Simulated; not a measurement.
# Geometry relaxation, with input and output: C₂H₁₁NSSi

C₂H₁₁NSSi, computed with RKS PBE/6-31G.

The input holds or restrains some coordinates. It belongs to a series of runs on one base structure; here: pulled along the bonds that form and break, towards end B.

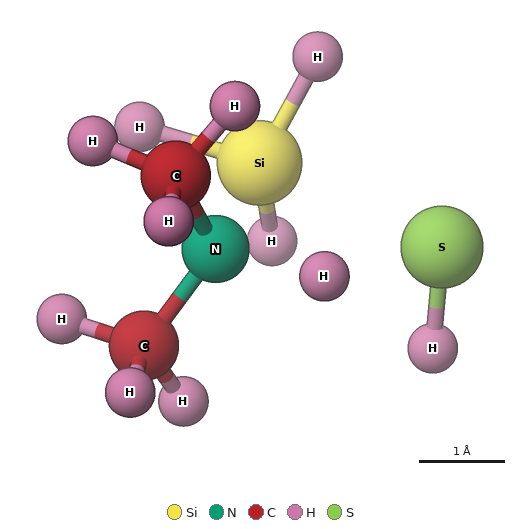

Figure 1. The structure as given in the input (ball-and-stick view, seen at a tilt). Bond lengths as drawn: C–H 1.09 Å, C–N 1.44 Å, H–S 1.33 Å and H–Si 1.45 to 1.49 Å.

**Summary**

| quantity | value |
| --- | --- |
| outcome | converged under the restraints of the input |
| total energy | −22438.5149 eV |
| mean-field energy | −22438.5149 eV |
| largest force (length of the vector) at the end, held atoms and coordinates included | 1.151 eV/Å |
| hardware | 2 threads of Arm Neoverse V2, 24 GiB of memory available, shared host |
| wall time | 24 s (CPU time 45 s) |
| peak memory | 0.18 GiB |

**The input**
```yaml
crystal:
  periodic: [false, false, false]
  atoms:
    - { symbol: Si, position_ang: [-1.2425, 1.1247, -0.2575] }
    - { symbol: "N", position_ang: [0.2875, -0.2811, 0.1737] }
    - { symbol: C, position_ang: [0.2041, -0.8451, 1.497] }
    - { symbol: C, position_ang: [0.4658, -1.2707, -0.8574] }
    - { symbol: H, position_ang: [-1.3144, 1.4108, -1.6831] }
    - { symbol: H, position_ang: [-1.5557, 1.9989, 0.8589] }
    - { symbol: H, position_ang: [-2.2416, 0.0315, -0.1027] }
    - { symbol: H, position_ang: [1.1737, 0.7174, 0.0999] }
    - { symbol: S, position_ang: [0.9125, 2.4451, -0.3031] }
    - { symbol: H, position_ang: [0.0966, -0.0406, 2.2215] }
    - { symbol: H, position_ang: [-0.6625, -1.508, 1.5775] }
    - { symbol: H, position_ang: [1.1042, -1.4201, 1.737] }
    - { symbol: H, position_ang: [-0.4244, -1.9015, -0.9377] }
    - { symbol: H, position_ang: [0.6243, -0.7711, -1.8111] }
    - { symbol: H, position_ang: [1.3261, -1.912, -0.6469] }
    - { symbol: H, position_ang: [1.2462, 2.2218, -1.5659] }
basis:
  gaussian: { orbitals: "6-31G" }
hamiltonian:
  xc: pbe
relax:
  f_tol: 0.15
  max_steps: 25
  restrain:
    - { distance: [0, 8], at: 2.16, k: 30.0 }
    - { distance: [7, 1], at: 1.02, k: 30.0 }
    - { distance: [0, 1], at: 3.12, k: 30.0 }
    - { distance: [7, 8], at: 2.66, k: 30.0 }
```

Launched with:
```bash
dft run input.yaml --threads 2 --pin off --max-ram 3072MiB --backend cpu --events-out ev --progress --plain --runs-dir out
```

**Output**
```
The last accepted step is kept in [file] (removed where the run ends without a failure and the disk answers)
Engine: dft, aarch64-unknown-linux-gnu
Functional definition: PBE
  parameter kappa = 0.804
  parameter beta = 0.06672455060314922
  exchange = pbe_x(kappa = kappa, mu = beta*pi^2/3)
  correlation = pbe_c(beta = beta)
1099 factors; integrals over basis functions are off by at most 1.6e-4 eV
mean field evaluation 1: about -22429.8067 eV, gradient 5.5e1 eV
mean field evaluation 2: about -22410.4603 eV, gradient 1.0e2 eV
mean field evaluation 4: about -22437.5628 eV, gradient 4.2e0 eV
mean field evaluation 8: about -22437.6102 eV, gradient 1.3e-1 eV
mean field evaluation 16: about -22437.6103 eV, gradient 5.5e-5 eV
mean field -22437.61028641 eV, -824.5669692672 hartree, gradient 5.5e-5 eV, S^2 0.000000; 0 other end points of the search recorded, 0 dependent functions left out
the calculation of the forces begins
reference -22437.61032050 eV, -824.5669705200 hartree; 30, 30 occupied and 45, 45 virtual orbitals, 1099 factors
relax step   1: F+E_penalty+E_count = -22437.61028641 eV  Δ(F+E_penalty+E_count) = +0.000e0 eV  max|allowed force component| = 3.078e0 eV/Å  E_restraint = 29.74535036 eV  max|allowed force component, restraints' pulls added| = 3.364e1 eV/Å  Δτ_max = 0.0000 Å  (25 SCF iters, accepted)
  distance Si 0 - S 8 = 2.5278 Å
  distance H 7 - N 1 = 1.3371 Å
  distance Si 0 - N 1 = 2.1221 Å
  distance H 7 - S 8 = 1.7932 Å
these checks for a lower state are left out or cut short: starts, cluster_reference, orbital_swaps, neighbouring_geometries, increment
1099 factors; integrals over basis functions are off by at most 1.6e-4 eV
mean field -22437.42966037 eV, -824.5603313824 hartree, gradient 1.7e-5 eV, S^2 0.000000; 0 other end points of the search recorded, 0 dependent functions left out
[... from here on the field's lines of each further geometry are left out, up to the last ...]
relax step   2: F+E_penalty+E_count = -22437.42966037 eV  Δ(F+E_penalty+E_count) = +1.806e-1 eV  max|allowed force component| = 4.723e0 eV/Å  E_restraint = 13.30660802 eV  max|allowed force component, restraints' pulls added| = 2.030e1 eV/Å  Δτ_max = 0.1949 Å  (32 SCF iters, accepted)
relax step   3: F+E_penalty+E_count = -22436.78809770 eV  Δ(F+E_penalty+E_count) = +6.416e-1 eV  max|allowed force component| = 3.388e0 eV/Å  E_restraint = 3.49940762 eV  max|allowed force component, restraints' pulls added| = 7.509e0 eV/Å  Δτ_max = 0.1948 Å  (31 SCF iters, accepted)
relax step   4: F+E_penalty+E_count = -22437.14826617 eV  Δ(F+E_penalty+E_count) = -3.602e-1 eV  max|allowed force component| = 3.124e0 eV/Å  E_restraint = 0.22747682 eV  max|allowed force component, restraints' pulls added| = 1.085e0 eV/Å  Δτ_max = 0.1959 Å  (28 SCF iters, accepted)
relax step   5: F+E_penalty+E_count = -22437.81963013 eV  Δ(F+E_penalty+E_count) = -6.714e-1 eV  max|allowed force component| = 1.794e0 eV/Å  E_restraint = 0.06980040 eV  max|allowed force component, restraints' pulls added| = 6.658e-1 eV/Å  Δτ_max = 0.1949 Å  (27 SCF iters, accepted)
relax step   6: F+E_penalty+E_count = -22438.21025913 eV  Δ(F+E_penalty+E_count) = -3.906e-1 eV  max|allowed force component| = 1.218e0 eV/Å  E_restraint = 0.03336449 eV  max|allowed force component, restraints' pulls added| = 5.174e-1 eV/Å  Δτ_max = 0.1946 Å  (26 SCF iters, accepted)
relax step   7: F+E_penalty+E_count = -22438.42211664 eV  Δ(F+E_penalty+E_count) = -2.119e-1 eV  max|allowed force component| = 1.121e0 eV/Å  E_restraint = 0.02109409 eV  max|allowed force component, restraints' pulls added| = 2.863e-1 eV/Å  Δτ_max = 0.2000 Å  (26 SCF iters, accepted)
relax step   8: F+E_penalty+E_count = -22438.48933263 eV  Δ(F+E_penalty+E_count) = -6.722e-2 eV  max|allowed force component| = 1.318e0 eV/Å  E_restraint = 0.01956316 eV  max|allowed force component, restraints' pulls added| = 1.789e-1 eV/Å  Δτ_max = 0.2000 Å  (26 SCF iters, accepted)
the calculation of the forces begins
reference -22438.51493466 eV, -824.6002144771 hartree; 30, 30 occupied and 45, 45 virtual orbitals, 1099 factors
relax step   9: F+E_penalty+E_count = -22438.51489828 eV  Δ(F+E_penalty+E_count) = -2.557e-2 eV  max|allowed force component| = 1.131e0 eV/Å  E_restraint = 0.01768470 eV  max|allowed force component, restraints' pulls added| = 1.295e-1 eV/Å  Δτ_max = 0.1090 Å  (27 SCF iters, accepted)
```

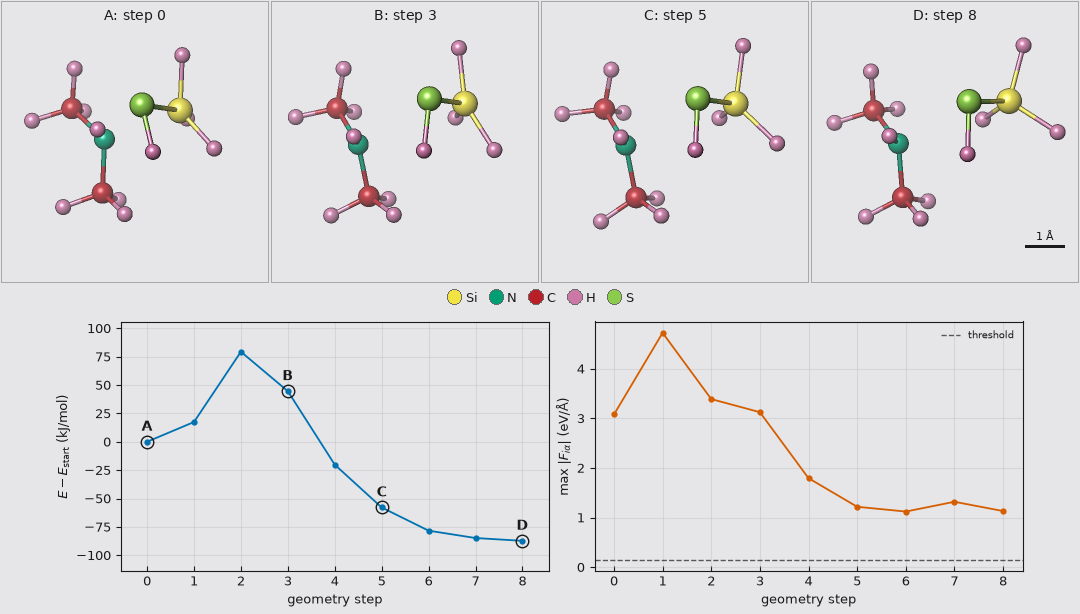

Figure 2. Frames of the restrained relaxation (ball-and-stick view, seen at a tilt) above the curves, on which the letters mark them (the first geometry is step 0 here and step 1 in the log).

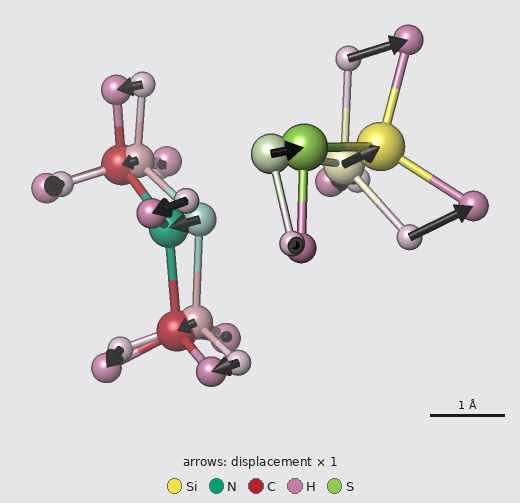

Figure 3. Start (faint) and end (solid) with the displacements as black arrows, at true length (ball-and-stick view, seen at a tilt). The two geometries are laid on each other by the best rigid fit. Over 8 geometry steps the energy falls by 87.3 kJ/mol. The largest force component goes from 3.1 to 1.1 eV/Å. The atom that moves furthest after the best rigid fit is H5 (0.97 Å). Largest moves by element: H 0.97 Å, Si 0.65 Å, S 0.46 Å, N 0.44 Å, C 0.28 Å. Among the contacts that change: Si1–S9 2.528 → 2.192 Å, N2–H8 1.337 → 1.021 Å, S9–H16 1.325 → 1.390 Å, Si1–H5 1.456 → 1.518 Å. New bonds form: N2–H8 (1.34 → 1.02 Å). Among the angles that change: H7–Si1–S9 163.2° → 120.7°, H5–Si1–S9 85.5° → 106.8°, H5–Si1–H6 128.6° → 108.5°. (Atoms are counted from 1 in the order of the input.)

```
  distance Si 0 - S 8 = 2.1917 Å
  distance H 7 - N 1 = 1.0208 Å
  distance Si 0 - N 1 = 3.1326 Å
  distance H 7 - S 8 = 2.6642 Å
1099 factors; integrals over basis functions are off by at most 1.7e-4 eV
mean field -22438.51489828 eV, -824.6002131400 hartree, gradient 6.1e-6 eV, S^2 0.000000; 1 other end points of the search recorded, 0 dependent functions left out
the calculation of the forces begins
reference -22438.51493466 eV, -824.6002144771 hartree; 30, 30 occupied and 45, 45 virtual orbitals, 1099 factors
Total energy: -22438.51493466 eV, -824.6002144771 hartree
Atom 0 at    -1.462526     1.714887    -0.405381 Å, force    -1.131293    -0.147202    -0.150594 eV/Å
Atom 1 at     0.672298    -0.475292     0.271791 Å, force     0.194714    -0.409539     0.026380 eV/Å
Atom 2 at     0.327635    -1.019050     1.579230 Å, force     0.080933     0.107196     0.057830 eV/Å
Atom 3 at     0.698673    -1.427272    -0.832312 Å, force     0.001632     0.082217    -0.021055 eV/Å
Atom 4 at    -2.095845     1.981990    -1.759298 Å, force    -0.040641     0.007933     0.007119 eV/Å
Atom 5 at    -2.176673     2.551506     0.631857 Å, force    -0.001911    -0.008455     0.021044 eV/Å
Atom 6 at    -1.621385     0.254453    -0.096471 Å, force    -0.021448     0.023188     0.031220 eV/Å
Atom 7 at     1.407801     0.232568     0.271197 Å, force     0.036059    -0.131446     0.072548 eV/Å
Atom 8 at     0.522877     2.642432    -0.441045 Å, force     0.898435     0.552010    -0.024999 eV/Å
Atom 9 at     0.393561    -0.217337     2.333843 Å, force    -0.036310    -0.011492     0.011910 eV/Å
Atom 10 at    -0.716391    -1.390192     1.569241 Å, force    -0.003401    -0.005762    -0.004680 eV/Å
Atom 11 at     0.976579    -1.860384     1.921126 Å, force     0.002818    -0.017518    -0.048592 eV/Å
Atom 12 at    -0.322793    -1.827649    -0.995350 Å, force     0.045518    -0.031794    -0.005629 eV/Å
Atom 13 at     1.004787    -0.911965    -1.759150 Å, force    -0.001486    -0.005913    -0.014160 eV/Å
Atom 14 at     1.381091    -2.298658    -0.688845 Å, force    -0.007236    -0.002408     0.047235 eV/Å
Atom 15 at     1.010209     2.049962    -1.600333 Å, force    -0.016384    -0.001014    -0.005577 eV/Å
Dipole moment:     0.031750    -0.424558    -0.107682 e Å
```

**Trajectory as extended XYZ (Å, eV, eV/Å), 9 frames, from step=1 to step=9**
```
16
Properties=species:S:1:pos:R:3:forces:R:3 step=1 energy=-22437.61029
Si   -1.2425    1.1247   -0.2575    1.1365  -1.6009   0.3841
N     0.2875   -0.2811    0.1737    0.9725   3.0776  -0.4132
C     0.2041   -0.8451    1.4970   -0.1983  -0.2276   0.7791
C     0.4658   -1.2707   -0.8574   -0.0739  -0.4719  -0.6734
H    -1.3144    1.4108   -1.6831   -0.3750   0.3828  -1.0064
H    -1.5557    1.9989    0.8589   -0.4740   0.7791   0.7055
H    -2.2416    0.0315   -0.1027   -0.6646  -0.7394   0.1011
H     1.1737    0.7174    0.0999   -1.5831  -1.4866   0.1660
S     0.9125    2.4451   -0.3031    0.7064   1.0470   1.4765
H     0.0966   -0.0406    2.2215   -0.0156   0.2748   0.4190
H    -0.6625   -1.5080    1.5775   -0.3293  -0.2532   0.1234
H     1.1042   -1.4201    1.7370    0.2935  -0.2103   0.0803
H    -0.4244   -1.9015   -0.9377   -0.3072  -0.3033  -0.1062
H     0.6243   -0.7711   -1.8111    0.1012   0.1305  -0.4798
H     1.3261   -1.9120   -0.6469    0.3222  -0.2452   0.0792
H     1.2462    2.2218   -1.5659    0.4885  -0.1533  -1.6354
16
Properties=species:S:1:pos:R:3:forces:R:3 step=2 energy=-22437.42966
Si   -1.2940    1.2694   -0.2923    1.4775  -2.6953   0.4935
N     0.4339   -0.3506    0.2034   -0.7905   4.7229  -0.9479
C     0.2101   -0.8575    1.5150    0.4745  -0.4457   0.7960
C     0.4749   -1.2879   -0.8679    0.6215  -0.6379  -0.4315
H    -1.3214    1.4225   -1.7076   -0.6651   0.5945  -1.7524
H    -1.5661    2.0209    0.8761   -0.8813   1.3728   1.3126
H    -2.2381    0.0386   -0.1039    0.2064  -0.0157   0.0373
H     1.1782    0.5271    0.1419   -1.5964  -1.9285   0.2171
S     0.8054    2.5654   -0.3354    0.4507   0.5681   0.7248
H     0.0973   -0.0378    2.2254    0.0126   0.2056   0.2733
H    -0.6665   -1.5106    1.5772   -0.2351  -0.0845  -0.1253
H     1.1081   -1.4271    1.7462    0.3403  -0.6713   0.8799
H    -0.4284   -1.9037   -0.9372   -0.2637  -0.0306   0.1076
H     0.6262   -0.7699   -1.8157    0.0885   0.0900  -0.3355
H     1.3316   -1.9218   -0.6518    0.5040  -0.9486  -0.4759
H     1.2486    2.2228   -1.5733    0.2561  -0.0959  -0.7736
16
Properties=species:S:1:pos:R:3:forces:R:3 step=3 energy=-22436.78810
Si   -1.3482    1.4426   -0.3364    1.0467  -3.3848   0.5129
N     0.5673   -0.4235    0.2328   -3.3879   2.3703  -0.8953
C     0.2268   -0.8724    1.5334    0.6339  -0.5509   0.6359
C     0.4948   -1.3069   -0.8747    0.7659  -0.6567  -0.1790
H    -1.3413    1.4406   -1.7533   -0.9024   0.6105  -2.0200
H    -1.5911    2.0586    0.9076   -1.0985   1.5434   1.4789
H    -2.2165    0.0544   -0.1049    0.7699   0.7467  -0.0584
H     1.2057    0.3386    0.1822    0.7975   0.9364  -0.0633
S     0.6665    2.6580   -0.3697    0.8650   0.3383  -0.0517
H     0.0993   -0.0356    2.2274    0.0561   0.1128   0.1532
H    -0.6678   -1.5084    1.5705   -0.1021   0.0151  -0.2149
H     1.1145   -1.4484    1.7781    0.2452  -0.9462   1.5060
H    -0.4307   -1.8984   -0.9312   -0.1386   0.1274   0.2060
H     0.6286   -0.7690   -1.8184    0.1062   0.0308  -0.1981
H     1.3439   -1.9528   -0.6717    0.5117  -1.4133  -0.9656
H     1.2480    2.2226   -1.5717   -0.1687   0.1202   0.1535
16
Properties=species:S:1:pos:R:3:forces:R:3 step=4 energy=-22437.14827
Si   -1.3933    1.6031   -0.3897   -0.0079  -3.1239   0.4549
N     0.6690   -0.5033    0.2596   -1.7681   1.5282  -0.5076
C     0.2747   -0.9243    1.5755    0.6023  -0.3612   0.0755
C     0.5501   -1.3679   -0.8810    0.5868  -0.3538   0.2258
H    -1.4858    1.5245   -1.8555   -0.9481   0.6729  -0.9035
H    -1.7193    2.1827    0.9186   -0.9296   1.0851   0.3282
H    -2.1203    0.1463   -0.1108    0.8653   0.8367  -0.0809
H     1.3177    0.2637    0.2089    0.3314   0.3685  -0.0314
S     0.5322    2.7239   -0.3976    1.5891   0.3412  -0.2088
H     0.1173   -0.0550    2.2344    0.1415  -0.0421   0.0563
H    -0.6631   -1.5067    1.5611    0.0645  -0.0234  -0.1152
H     1.1133   -1.5461    1.9385   -0.2737  -0.4071   0.9335
H    -0.4255   -1.8883   -0.9162    0.0658   0.0473   0.1593
H     0.6483   -0.7920   -1.8157    0.1558  -0.0759  -0.0334
H     1.3732   -2.0987   -0.7815   -0.0679  -0.6980  -0.7692
H     1.2113    2.2381   -1.5486   -0.4073   0.2056   0.4164
16
Properties=species:S:1:pos:R:3:forces:R:3 step=5 energy=-22437.81963
Si   -1.4001    1.6148   -0.4049   -0.4860  -1.7938   0.2851
N     0.7031   -0.5265    0.2685   -0.7125   0.9404  -0.2701
C     0.3093   -0.9546    1.5936    0.3325  -0.1826  -0.0669
C     0.5888   -1.4009   -0.8781    0.2982  -0.1466   0.2197
H    -1.6397    1.6346   -1.9024   -0.6658   0.5832   0.0108
H    -1.8484    2.3108    0.8652   -0.6022   0.5155  -0.4314
H    -2.0075    0.1937   -0.1060    0.6506   0.3619  -0.0184
H     1.3572    0.2528    0.2169    0.0030  -0.1192   0.0141
S     0.5239    2.7065   -0.3789    1.4063   0.3334  -0.1228
H     0.1436   -0.0751    2.2405    0.1365  -0.0595   0.0375
H    -0.6468   -1.5096    1.5518    0.0666  -0.0440  -0.0447
H     1.0943   -1.6042    2.0400   -0.2419  -0.1400   0.3690
H    -0.4074   -1.8855   -0.8997    0.0777  -0.0191   0.0886
H     0.6755   -0.8140   -1.8100    0.1443  -0.0771   0.0065
H     1.3770   -2.1857   -0.8575   -0.1339  -0.2456  -0.3441
H     1.1771    2.2432   -1.5391   -0.2733   0.0933   0.2672
16
Properties=species:S:1:pos:R:3:forces:R:3 step=6 energy=-22438.21026
Si   -1.3958    1.6188   -0.4058   -0.9156  -0.7364   0.0142
N     0.7225   -0.5394    0.2730   -0.3004   0.5032  -0.1311
C     0.3296   -0.9727    1.5966    0.1201  -0.1077   0.0353
C     0.6111   -1.4189   -0.8694    0.1233  -0.1139   0.0367
H    -1.7781    1.7592   -1.8822   -0.3655   0.3207   0.3122
H    -1.9818    2.4106    0.7647   -0.2788   0.1312  -0.5174
H    -1.8801    0.2010   -0.0963    0.4205   0.0573   0.0280
H     1.3894    0.2285    0.2248    0.0309  -0.1184   0.0193
S     0.5358    2.6758   -0.3632    1.2175   0.4186   0.0262
H     0.1709   -0.0907    2.2439    0.0933  -0.0620   0.0232
H    -0.6357   -1.5134    1.5435    0.0457  -0.0154  -0.0178
H     1.0770   -1.6401    2.0842   -0.1189  -0.0754   0.1194
H    -0.3936   -1.8881   -0.8859    0.0597  -0.0160   0.0398
H     0.7027   -0.8316   -1.8023    0.0961  -0.0709   0.0186
H     1.3733   -2.2315   -0.8890   -0.0646  -0.1045  -0.1106
H     1.1527    2.2325   -1.5367   -0.1633  -0.0104   0.1039
16
Properties=species:S:1:pos:R:3:forces:R:3 step=7 energy=-22438.42212
Si   -1.4219    1.6501   -0.4153   -1.1212  -0.3056  -0.0323
N     0.7213   -0.5020    0.2885   -0.1317   0.1444  -0.0577
C     0.3410   -1.0018    1.5960    0.1192   0.0219   0.1178
C     0.6459   -1.3903   -0.8534    0.1077  -0.0766  -0.0760
H    -1.9450    1.8584   -1.8343   -0.1574   0.1257   0.2124
H    -2.0807    2.4918    0.6696   -0.1166   0.0084  -0.2863
H    -1.7786    0.2166   -0.0840    0.2420   0.0184   0.0292
H     1.4179    0.2417    0.2636    0.0180  -0.1574   0.0819
S     0.5315    2.6565   -0.4192    1.0457   0.3604  -0.0746
H     0.2658   -0.1560    2.3083    0.0636  -0.1423  -0.0700
H    -0.6600   -1.4752    1.5390    0.0235   0.0199  -0.0231
H     1.0445   -1.7583    2.0224   -0.0779   0.0125   0.0160
H    -0.3756   -1.8200   -0.9242    0.0646   0.0097   0.0129
H     0.8256   -0.8207   -1.7878    0.0309  -0.0882   0.1138
H     1.3667   -2.2427   -0.8269   -0.0425  -0.0227  -0.0438
H     1.1013    2.0519   -1.5421   -0.0680   0.0714   0.0798
16
Properties=species:S:1:pos:R:3:forces:R:3 step=8 energy=-22438.48933
Si   -1.4309    1.7055   -0.4316   -1.3180  -0.2871   0.0268
N     0.6846   -0.4901    0.2777    0.3665  -0.1452   0.1610
C     0.3404   -1.0168    1.5894   -0.1559  -0.1583  -0.0483
C     0.6675   -1.4143   -0.8434   -0.0576  -0.0701   0.0128
H    -2.1267    1.8974   -1.7676    0.1789   0.0682  -0.0949
H    -2.2052    2.5540    0.5551    0.0914   0.0214   0.0532
H    -1.5857    0.2568   -0.0498    0.0065   0.0998  -0.0180
H     1.4324    0.2040    0.2875    0.0412  -0.1044  -0.0548
S     0.5611    2.6256   -0.3918    0.7677   0.6056  -0.1237
H     0.3441   -0.2029    2.3325    0.0075   0.0339  -0.0094
H    -0.6888   -1.4321    1.5488    0.0536   0.0125   0.0720
H     1.0079   -1.8281    1.9661    0.0179  -0.0175  -0.0371
H    -0.3598   -1.8202   -0.9508    0.0570  -0.0343  -0.0559
H     0.9139   -0.8803   -1.7779    0.0007   0.0162   0.0144
H     1.3602   -2.2857   -0.7622    0.0129  -0.0076   0.0564
H     1.0850    2.1271   -1.5817   -0.0703  -0.0331   0.0453
16
Properties=species:S:1:pos:R:3:forces:R:3 step=9 energy=-22438.51490
Si   -1.4625    1.7149   -0.4054   -1.1313  -0.1472  -0.1506
N     0.6723   -0.4753    0.2718    0.1947  -0.4095   0.0264
C     0.3276   -1.0191    1.5792    0.0809   0.1072   0.0578
C     0.6987   -1.4273   -0.8323    0.0016   0.0822  -0.0211
H    -2.0958    1.9820   -1.7593   -0.0406   0.0079   0.0071
H    -2.1767    2.5515    0.6319   -0.0019  -0.0085   0.0210
H    -1.6214    0.2545   -0.0965   -0.0214   0.0232   0.0312
H     1.4078    0.2326    0.2712    0.0361  -0.1314   0.0725
S     0.5229    2.6424   -0.4410    0.8984   0.5520  -0.0250
H     0.3936   -0.2173    2.3338   -0.0363  -0.0115   0.0119
H    -0.7164   -1.3902    1.5692   -0.0034  -0.0058  -0.0047
H     0.9766   -1.8604    1.9211    0.0028  -0.0175  -0.0486
H    -0.3228   -1.8276   -0.9953    0.0455  -0.0318  -0.0056
H     1.0048   -0.9120   -1.7591   -0.0015  -0.0059  -0.0142
H     1.3811   -2.2987   -0.6888   -0.0072  -0.0024   0.0472
H     1.0102    2.0500   -1.6003   -0.0164  -0.0010  -0.0056
```
